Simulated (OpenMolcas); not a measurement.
## Single-point calculation, with input and output: C4H8O2 (part 1 of 2)

The run: single-point calculation of C4H8O2. Method and program: HF/ANO-L-MB, RHF (OpenMolcas 26.06).

The geometry comes from this level: GFN2-xTB.

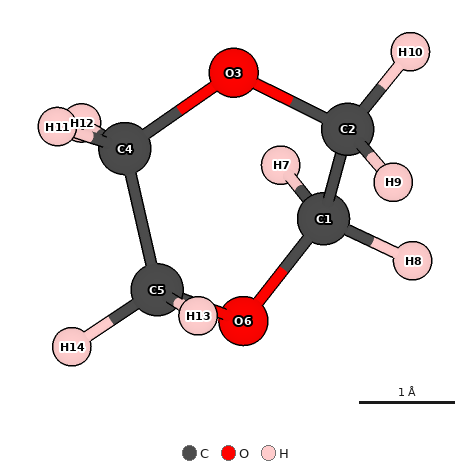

Fig. 1: The structure as given in the input (ball-and-stick view, seen at a tilt; atoms are numbered from 1 in the order of the input). Bond lengths as drawn: C–C 1.52 Å, C–H 1.09 to 1.10 Å and C–O 1.42 Å.

Input:
```
&GATEWAY
 Coord
 input.xyz
 Basis
 ANO-L-MB
 Group
 NoSym

&SEWARD

&SCF
 PrOrbitals
 0
```

File input.xyz:
```
14

C     -0.762050     0.429840     1.040630
C      0.753880     0.276510     1.101950
O      1.209650    -0.764220     0.254690
C      0.364130    -0.989970    -0.858010
C     -0.355070     0.285000    -1.285210
O     -1.200470     0.776710    -0.260400
H     -1.237480    -0.510240     1.358510
H     -1.093170     1.231080     1.706020
H      1.228380     1.226200     0.813820
H      1.072360     0.019010     2.115000
H      1.001380    -1.359650    -1.665250
H     -0.378590    -1.764190    -0.614020
H      0.388340     1.049550    -1.554800
H     -0.991300     0.094370    -2.152910
```

Hardware: 1 thread of Arm Neoverse V2, 24 GiB of memory available, shared host.

Launched with:
```bash
export MOLCAS_MEM=1860
pymolcas step1.inp > step1.log
```

The program's output:
```
--- Start Module: gateway ---

                                              &GATEWAY

                       available to each process: 1.9 GB of memory, 1 thread

++    Symmetry information:
      ---------------------

                    Character Table for C1

                             E
                    a        1  x, y, xy, Rz, z, xz, Ry, yz, Rx, I
--

++    Basis set information:
      ----------------------

      Basis set label: C.ANO-L...2S1P.

      Electronic valence basis set:
      ------------------
      Associated Effective Charge   6.000000 au
      Associated Actual Charge      6.000000 au
      Nuclear Model: Point charge

      Shell  nPrim  nBasis  Cartesian Spherical Contaminant
         s      14       2        X
         p       9       1        X

      Basis set label: O.ANO-L...2S1P.

      Electronic valence basis set:
      ------------------
      Associated Effective Charge   8.000000 au
      Associated Actual Charge      8.000000 au
      Nuclear Model: Point charge

      Shell  nPrim  nBasis  Cartesian Spherical Contaminant
         s      14       2        X
         p       9       1        X

      Basis set label: C.ANO-L...2S1P.

      Electronic valence basis set:
      ------------------
      Associated Effective Charge   6.000000 au
      Associated Actual Charge      6.000000 au
      Nuclear Model: Point charge

      Shell  nPrim  nBasis  Cartesian Spherical Contaminant
         s      14       2        X
         p       9       1        X

      Basis set label: O.ANO-L...2S1P.

      Electronic valence basis set:
      ------------------
      Associated Effective Charge   8.000000 au
      Associated Actual Charge      8.000000 au
      Nuclear Model: Point charge

      Shell  nPrim  nBasis  Cartesian Spherical Contaminant
         s      14       2        X
         p       9       1        X

      Basis set label: H.ANO-L...1S.

      Electronic valence basis set:
      ------------------
      Associated Effective Charge   1.000000 au
      Associated Actual Charge      1.000000 au
      Nuclear Model: Point charge

      Shell  nPrim  nBasis  Cartesian Spherical Contaminant
         s       8       1        X
--

++    Molecular structure info:
      -------------------------

                    ************************************************
                    **** Cartesian Coordinates / bohr, angstrom ****
                    ************************************************

     Center  Label                x              y              z                     x              y              z
        1      C1              -1.440066       0.812280       1.966506             -0.762050       0.429840       1.040630
        2      C2               1.424627       0.522528       2.082384              0.753880       0.276510       1.101950
        3      O3               2.285907      -1.444166       0.481294              1.209650      -0.764220       0.254690
        4      C4               0.688106      -1.870772      -1.621404              0.364130      -0.989970      -0.858010
        5      C5              -0.670985       0.538572      -2.428695             -0.355070       0.285000      -1.285210
        6      O6              -2.268560       1.467769      -0.492085             -1.200470       0.776710      -0.260400
        7      H7              -2.338498      -0.964214       2.567212             -1.237480      -0.510240       1.358510
        8      H8              -2.065792       2.326404       3.223911             -1.093170       1.231080       1.706020
        9      H9               2.321302       2.317182       1.537897              1.228380       1.226200       0.813820
       10      H10              2.026467       0.035924       3.996771              1.072360       0.019010       2.115000
       11      H11              1.892334      -2.569366      -3.146866              1.001380      -1.359650      -1.665250
       12      H12             -0.715431      -3.333836      -1.160330             -0.378590      -1.764190      -0.614020
       13      H13              0.733856       1.983362      -2.938146              0.388340       1.049550      -1.554800
       14      H14             -1.873286       0.178333      -4.068410             -0.991300       0.094370      -2.152910

                    ***************************************
                    *    InterNuclear Distances / bohr    *
                    ***************************************

               1 C1            2 C2            3 O3            4 C4            5 C5            6 O6
    1 C1       0.000000
    2 C2       2.881640        0.000000
    3 O3       4.602204        2.678279        0.000000
    4 C4       4.959937        4.470838        2.675126        0.000000
    5 C5       4.470368        4.974101        4.598098        2.881629        0.000000
    6 O6       2.675955        4.600108        5.492723        4.600336        2.676959        0.000000
    7 H7       2.079413        4.075116        5.095737        5.246588        5.477048        3.908801
    8 H8       2.065229        4.091464        6.377808        6.976913        6.090466        3.819292
    9 H9       4.073858        2.078768        3.907097        5.494313        5.277413        5.090104
   10 H10      4.091644        2.064915        3.823160        6.081989        6.986810        6.375520
   11 H11      6.977606        6.092915        3.818969        2.065244        4.092145        6.376469
   12 H12      5.243326        5.474174        3.908173        2.079198        4.075079        5.090596
   13 H13      5.491173        5.274175        5.084229        4.073114        2.078590        3.906860
   14 H14      6.083566        6.987629        6.374261        4.092359        2.064937        3.822171

               7 H7            8 H8            9 H9           10 H10          11 H11          12 H12
    7 H7       0.000000
    8 H8       3.366569        0.000000
    9 H9       5.791441        4.699927        0.000000
   10 H10      4.700727        4.752914        3.367065        0.000000
   11 H11      7.288837        8.956680        6.783021        7.605069        0.000000
   12 H12      4.705743        7.285832        6.959611        6.743068        3.366182        0.000000
   13 H13      6.959636        6.776920        4.760922        7.318226        4.702443        5.790826
   14 H14      6.749320        7.604552        7.321196        8.959659        4.751735        4.704561

              13 H13          14 H14
   13 H13      0.000000
   14 H14      3.366424        0.000000

                    *******************************************
                    *    InterNuclear Distances / angstrom    *
                    *******************************************

               1 C1            2 C2            3 O3            4 C4            5 C5            6 O6
    1 C1       0.000000
    2 C2       1.524898        0.000000
    3 O3       2.435381        1.417284        0.000000
    4 C4       2.624686        2.365866        1.415616        0.000000
    5 C5       2.365617        2.632181        2.433208        1.524892        0.000000
    6 O6       1.416054        2.434272        2.906624        2.434393        1.416586        0.000000
    7 H7       1.100378        2.156458        2.696548        2.776375        2.898329        2.068449
    8 H8       1.092872        2.165109        3.374990        3.692023        3.222936        2.021082
    9 H9       2.155793        1.100036        2.067547        2.907465        2.792687        2.693567
   10 H10      2.165205        1.092706        2.023129        3.218450        3.697260        3.373780
   11 H11      3.692390        3.224232        2.020911        1.092880        2.165470        3.374282
   12 H12      2.774649        2.896808        2.068116        1.100264        2.156439        2.693828
   13 H13      2.905804        2.790973        2.690458        2.155399        1.099943        2.067421
   14 H14      3.219285        3.697694        3.373114        2.165583        1.092718        2.022606

               7 H7            8 H8            9 H9           10 H10          11 H11          12 H12
    7 H7       0.000000
    8 H8       1.781512        0.000000
    9 H9       3.064698        2.487095        0.000000
   10 H10      2.487518        2.515134        1.781774        0.000000
   11 H11      3.857086        4.739671        3.589420        4.024429        0.000000
   12 H12      2.490172        3.855496        3.682867        3.568278        1.781307        0.000000
   13 H13      3.682881        3.586192        2.519372        3.872638        2.488426        3.064373
   14 H14      3.571586        4.024156        3.874210        4.741247        2.514510        2.489546

              13 H13          14 H14
   13 H13      0.000000
   14 H14      1.781435        0.000000

                    **************************************
                    *    Valence Bond Angles / degree    *
                    **************************************
                          Atom centers                 Phi
                      2 C2       1 C1       6 O6       111.68
                      2 C2       1 C1       7 H7       109.39
                      2 C2       1 C1       8 H8       110.51
                      6 O6       1 C1       7 H7       109.93
                      6 O6       1 C1       8 H8       106.62
                      7 H7       1 C1       8 H8       108.64
                      1 C1       2 C2       3 O3       111.68
                      1 C1       2 C2       9 H9       109.36
                      1 C1       2 C2      10 H10      110.53
                      3 O3       2 C2       9 H9       109.80
                      3 O3       2 C2      10 H10      106.71
                      9 H9       2 C2      10 H10      108.70
                      2 C2       3 O3       4 C4       113.26
                      3 O3       4 C4       5 C5       111.63
                      3 O3       4 C4      11 H11      106.63
                      3 O3       4 C4      12 H12      109.94
                      5 C5       4 C4      11 H11      110.54
                      5 C5       4 C4      12 H12      109.40
                     11 H11      4 C4      12 H12      108.63
                      4 C4       5 C5       6 O6       111.65
                      4 C4       5 C5      13 H13      109.33
                      4 C4       5 C5      14 H14      110.56
                      6 O6       5 C5      13 H13      109.84
                      6 O6       5 C5      14 H14      106.71
                     13 H13      5 C5      14 H14      108.67
                      1 C1       6 O6       5 C5       113.26
```

Cost: the OpenMolcas run behind this (14 atoms in its input) needed 4.5 s on one thread of Arm Neoverse V2. The machine was shared with other jobs, which can slow a run.
